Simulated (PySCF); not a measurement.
C4H7NO (SMILES C=C(C)NC=O)

Input

```
{"job": {"kind": "nmr", "xc": "PBE0", "basis": "pcSseg-1"}, "charge": 0, "multiplicity": 1}
C     -0.935103     1.363978     0.836010
C     -0.363369     0.344645     0.202965
C     -1.127472    -0.708576    -0.526315
N      1.035942     0.235709     0.210250
C      1.820013    -0.709590    -0.362384
O      1.472572    -1.663484    -1.007283
H     -0.360581     2.112093     1.355550
H     -2.001684     1.480504     0.852664
H     -0.910609    -1.689850    -0.109288
H     -0.832215    -0.732469    -1.573256
H     -2.193452    -0.512578    -0.455408
H      1.502838     0.974799     0.717588
H      2.888734    -0.494695    -0.158822
```

Run with:

```sh
OMP_NUM_THREADS=1 python probes_run.py task.json out
```

Geometry: GFN2-xTB.

Computed with PySCF, PBE0/pcSseg-1, SCF density, gas phase, non-relativistic.

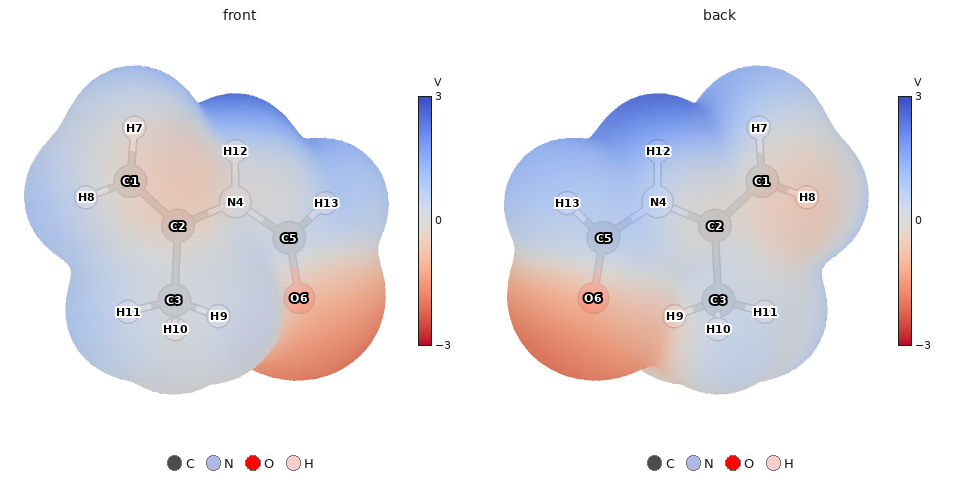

Figure 1. The molecular electrostatic potential painted on the density surface at 0.002 e/bohr³, seen from the front and from behind; red is negative and blue positive.

**Describe the electrostatic potential map.**

The most negative region (about −1.9 V) lies over O6, the most positive (about +2.4 V) over H12. O6 is a likely acceptor of a hydrogen bond.

**What dipole moment does the calculation give?**

Its dipole moment is 2.94 D.

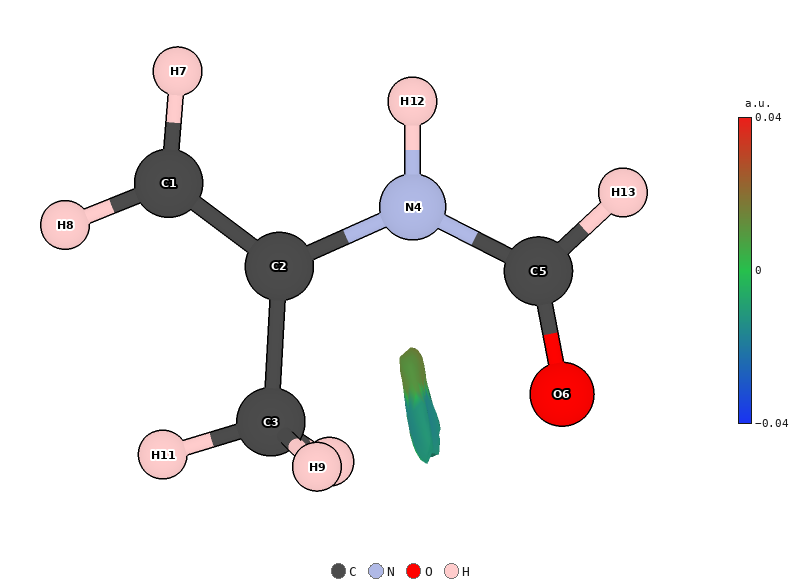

Figure 2. Non-covalent interaction (NCI) plot: the surface where the reduced density gradient is 0.5, for densities under 0.05 a.u., coloured by sign(λ₂)ρ; seen across its widest extent.

**Which non-covalent interactions does the plot reveal?**

Between O6 and C5 on one side and C3 and H10 on the other: a weak contact, attractive (blue-green) on one side and crowded (olive to red) on the other.

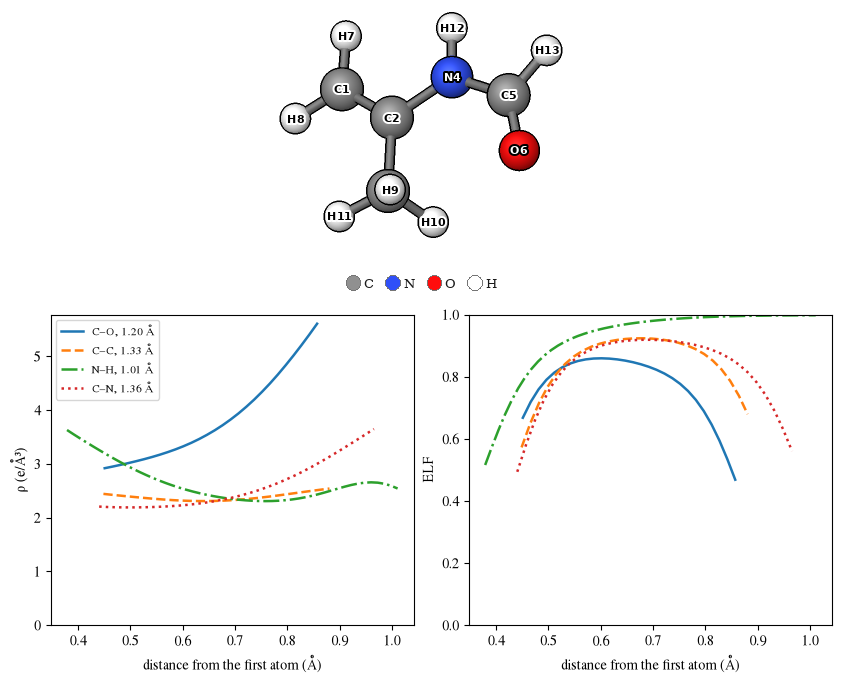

Figure 3. Total electron density and ELF along straight lines between neighbouring atoms. The curves leave out the atomic cores. The structure is drawn too.

**What can be read from the curves?**

C–O (1.20 Å): ρ at the midpoint is about 3.3 e/Å³; the ELF peaks at about 0.85 between the atoms: a short, multiple covalent bond.
C–C (1.33 Å): ρ at the midpoint is about 2.3 e/Å³; the ELF peaks at about 0.90 between the atoms; a short, multiple covalent bond.
N–H (1.01 Å): ρ is about 2.9 e/Å³ halfway; the ELF climbs to about 1 towards the hydrogen, as it does in any bond to H; a covalent bond by its length.
C–N (1.36 Å): the density is about 2.3 e/Å³ at the midpoint; the ELF peaks at about 0.90 between the atoms, as expected for a covalent bond.

Run time: the PBE0/pcSseg-1 NMR shielding run behind this (13 atoms in its input) took 12 s of wall time on one thread of Intel Xeon 6975P-C, with a peak memory of 0.65 GiB. The host was shared with other jobs, which can slow a run.
